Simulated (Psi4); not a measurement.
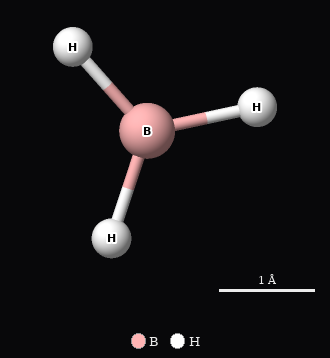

The structure as given in the input (ball-and-stick view, seen on its broad side).

Excited-state calculation of BH$_{3}$

The run: excited-state calculation of BH$_{3}$, SMILES B. Method and program: TDHF/pcseg-0, RHF (Psi4 1.11).

The geometry comes from this level: PBE0-D4/def2-TZVP.

The input (bh3.in):
```python
memory 1600 MB

molecule m {
  0 1
  B      0.02626719    -0.02853486    -0.00963760
  H      1.85608900     0.72130846     1.07487622
  H     -0.52194236    -2.21438107     0.08125822
  H     -1.25553404     1.40765699    -1.18466931
  units bohr
  symmetry c1
}

set basis pcseg-0
set reference rhf
set puream true
set scf_type pk
set save_jk true

from psi4.driver.procrouting.response.scf_response import tdscf_excitations
e_tot, wfn = energy('scf', return_wfn=True)
states = tdscf_excitations(wfn, states=4, tda=False)
```

Run on 1 thread of Intel Xeon @ 2.60GHz (Ice Lake), 24 GiB of memory available, shared host.

Launch command:
```bash
psi4 -n 1 bh3.in bh3.out
```

The program's output:
```
Psi4 1.11 release

   => Loading Basis Set <=

    Name: PCSEG-0
    Role: ORBITAL
    Keyword: BASIS

         ---------------------------------------------------------
                                   SCF
                              RHF Reference
                        1 Threads,   1525 MiB Core
         ---------------------------------------------------------

  ==> Geometry <==

    Molecular point group: c1
    Full point group: C1

    Geometry (in Bohr), charge = 0, multiplicity = 1:

       Center              X                  Y                   Z               Mass
    ------------   -----------------  -----------------  -----------------  -----------------
         B            0.000013571701    -0.000013570983    -0.000027142683    11.009305360000
         H            1.829835381701     0.749829749017     1.084486677317     1.007825032230
         H           -0.548195978299    -2.185859780983     0.090868677317     1.007825032230
         H           -1.281787658299     1.436178279017    -1.175058852683     1.007825032230

  Running in c1 symmetry.

  Rotational constants: A =      7.82926  B =      7.82820  C =      3.91436 [cm^-1]
  Rotational constants: A = 234715.19309  B = 234683.61629  C = 117349.70261 [MHz]
  Nuclear repulsion =    7.418838237178044

  Charge       = 0
  Multiplicity = 1
  Electrons    = 8
  Nalpha       = 4
  Nbeta        = 4

  ==> Algorithm <==

  SCF Algorithm Type is PK.
  DIIS enabled.
  MOM disabled.
  Fractional occupation disabled.
  Guess Type is SAD.
  Energy threshold   = 1.00e-06
  Density threshold  = 1.00e-06
  Integral threshold = 1.00e-12

  ==> Primary Basis <==

  Basis Set: PCSEG-0
    Blend: PCSEG-0
    Number of shells: 11
    Number of basis functions: 15
    Number of Cartesian functions: 15
    Spherical Harmonics?: true
    Max angular momentum: 1

  ==> Integral Setup <==

  Using in-core PK algorithm.
   Calculation information:
      Number of atoms:                   4
      Number of AO shells:              11
      Number of primitives:             18
      Number of atomic orbitals:        15
      Number of basis functions:        15

      Integral cutoff                 1.00e-12
      Number of threads:                 1

  Performing in-core PK
  Using 14520 doubles for integral storage.
  We computed 2211 shell quartets total.
  Whereas there are 2211 unique shell quartets.

  ==> DiskJK: Disk-Based J/K Matrices <==

    J tasked:                  Yes
    K tasked:                  Yes
    wK tasked:                  No
    Memory [MiB]:             1144
    Schwarz Cutoff:          1E-12

  Minimum eigenvalue in the overlap matrix is 2.2622553185E-02.
  Reciprocal condition number of the overlap matrix is 5.8487873895E-03.
    Using symmetric orthogonalization.

  ==> Pre-Iterations <==

  SCF Guess: Superposition of Atomic Densities via on-the-fly atomic UHF (no occupation information).

   -------------------------
    Irrep   Nso     Nmo
   -------------------------
     A         15      15
   -------------------------
    Total      15      15
   -------------------------

  ==> Iterations <==

                        Total Energy        Delta E     RMS |[F,P]|

   @RHF iter SAD:   -25.62333125822686   -2.56233e+01   0.00000e+00
   @RHF iter   1:   -26.31196284849904   -6.88632e-01   3.36109e-03 DIIS/ADIIS
   @RHF iter   2:   -26.31432864149044   -2.36579e-03   6.84510e-04 DIIS/ADIIS
   @RHF iter   3:   -26.31446682923799   -1.38188e-04   9.72056e-05 DIIS
   @RHF iter   4:   -26.31447050318514   -3.67395e-06   1.22346e-05 DIIS
   @RHF iter   5:   -26.31447054458127   -4.13961e-08   9.05032e-07 DIIS
  Energy and wave function converged.

  ==> Post-Iterations <==

    Orbital Energies [Eh]
    ---------------------

    Doubly Occupied:

       1A     -7.619675     2A     -0.707113     3A     -0.502154
       4A     -0.502144

    Virtual:

       5A      0.067606     6A      0.283611     7A      0.283619
       8A      0.293719     9A      0.389467    10A      0.584123
      11A      0.584135    12A      0.725514    13A      1.081152
      14A      1.105816    15A      1.105833

    Final Occupation by Irrep:
              A
    DOCC [     4 ]
    NA   [     4 ]
    NB   [     4 ]

  @RHF Final Energy:   -26.31447054458127

   => Energetics <=

    Nuclear Repulsion Energy =              7.4188382371780444
    One-Electron Energy =                 -48.8044517125716339
    Two-Electron Energy =                  15.0711429308123250
    Total Energy =                        -26.3144705445812654

Computation Completed

Properties will be evaluated at   0.000000,   0.000000,   0.000000 [a0]

Properties computed using the SCF density matrix

 Multipole Moments:

 ------------------------------------------------------------------------------------
     Multipole            Electronic (a.u.)      Nuclear  (a.u.)        Total (a.u.)
 ------------------------------------------------------------------------------------

 L = 1.  Multiply by 2.5417464519 to convert [e a0] to [Debye]
 Dipole X            :          0.0001122           -0.0000804            0.0000318
 Dipole Y            :         -0.0001013            0.0000804           -0.0000209
 Dipole Z            :         -0.0002380            0.0001608           -0.0000772
 Magnitude           :                                                    0.0000861

 ------------------------------------------------------------------------------------

	total time  =          0 seconds =       0.00 minutes

******************************************************************************************
**********                               WARNING                                **********
**********       The names of excited state variables changed between 1.5       **********
**********     and 1.6. For a quick solution, remove the symmetry specifier     **********
**********   from the variable name. For full details, see 'Notes on Psivars'   **********
**********                        in the documentation.                         **********
******************************************************************************************

         ---------------------------------------------------------
                         TDSCF excitation energies
         ---------------------------------------------------------

  ==> Options <==

     Residual threshold  : 1.0000e-04
     Initial guess       : denominators
     Reference           : RHF
     Solver type         : RPA (Hamiltonian)

  ==> Requested Excitations <==

      4 singlet states with A symmetry

  ==> Seeking the lowest 4 singlet states with A symmetry

                        Generalized Hamiltonian Solver

  ==> Options <==

    Max number of iterations        = 60
    Eigenvector tolerance           = 1.0000e-04
    Max number of expansion vectors = 800

  => Iterations <=
                              Max[D[value]]     Max[|R|]   # vectors
  HamiltonianSolver iter   1:   5.09337e-01  1.56077e-01     16
  HamiltonianSolver iter   2:   8.83812e-03  2.79343e-03     24
  HamiltonianSolver iter   3:   2.09208e-06  5.93237e-04     28
  HamiltonianSolver iter   4:   2.08263e-08  4.17334e-05     30      Converged

******************************************************************************************
**********                               WARNING                                **********
**********  Length-gauge rotatory strengths are **NOT** gauge-origin invariant  **********
******************************************************************************************

                                    Excitation Energy         Total Energy        Oscillator Strength             Rotatory Strength
     #   Sym: GS->ES (Trans)        au              eV              au          au (length)    au (velocity)    au (length)    au (velocity)
    ---- -------------------- --------------- --------------- --------------- --------------- --------------- --------------- ---------------
     1        A->A (1 A)       0.24185         6.58107        -26.07262        0.0000          0.0000          0.0000          0.0000
     2        A->A (1 A)       0.24186         6.58137        -26.07261        0.0000          0.0000         -0.0000         -0.0000
     3        A->A (1 A)       0.50153         13.64727       -25.81294        0.5619          0.3414          0.0000          0.0000
     4        A->A (1 A)       0.50486         13.73798       -25.80961        0.0000          0.0000         -0.0000          0.0000

Contributing excitations and de-excitations
Only contributions with abs(coeff) > 1.00e-01 will be printed:

Excited State    1 (1 A):   0.24185 au   188.40 nm f = 0.0000
  Sums of squares: Xssq =  1.000959e+00; Yssq =  9.587289e-04; Xssq - Yssq =  1.000000e+00
      3a  ->   5a     0.111376 ( 1.240%)
      4a  ->   5a     0.986999 (97.417%)
      4a  ->  12a     0.119193 ( 1.421%)

Excited State    2 (1 A):   0.24186 au   188.39 nm f = 0.0000
  Sums of squares: Xssq =  1.000959e+00; Yssq =  9.586444e-04; Xssq - Yssq =  1.000000e+00
      3a  ->   5a     0.986999 (97.417%)
      3a  ->  12a     0.119193 ( 1.421%)
      4a  ->   5a    -0.111376 ( 1.240%)

Excited State    3 (1 A):   0.50153 au   90.85 nm f = 0.5619
  Sums of squares: Xssq =  1.003401e+00; Yssq =  3.400721e-03; Xssq - Yssq =  1.000000e+00
      2a  ->   5a     0.997533 (99.507%)

Excited State    4 (1 A):   0.50486 au   90.25 nm f = 0.0000
  Sums of squares: Xssq =  1.000365e+00; Yssq =  3.646128e-04; Xssq - Yssq =  1.000000e+00
      3a  ->   6a    -0.704051 (49.569%)
      4a  ->   7a     0.704059 (49.570%)

******************************************************************************************
**********                               WARNING                                **********
**********       The names of excited state variables changed between 1.5       **********
**********     and 1.6. For a quick solution, remove the symmetry specifier     **********
**********   from the variable name. For full details, see 'Notes on Psivars'   **********
**********                        in the documentation.                         **********
******************************************************************************************

    Psi4 run time: 0:00:00.75
```

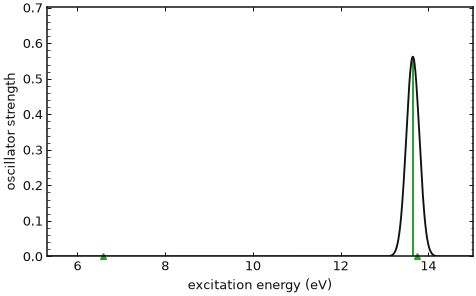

Computed excitations as sticks (degenerate states added up, dark ones marked on the axis), with a Gaussian envelope of 0.35 eV full width at half maximum, scaled to the tallest. Of the 4 states the lowest lies at 6.58 eV (f = 0.000); the strongest line is at 13.65 eV, or 91 nm (f = 0.562).

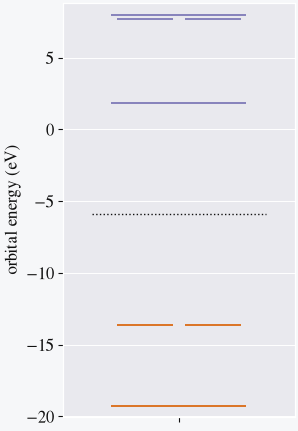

Orbital energies near the frontier; the dotted line parts filled from empty levels, and levels within 0.02 eV of each other stand side by side. Highest filled −13.66 eV, lowest empty 1.84 eV, 15.50 eV apart.

Summary:

- outcome: converged
- total energy: −26.314471 hartree
- basis functions: 15
- HOMO: −13.66 eV
- LUMO: 1.84 eV
- dipole moment: 0.00 D
- lowest excitation: 6.58 eV
- wall time: 1.8 s
- peak memory: 0.19 GiB
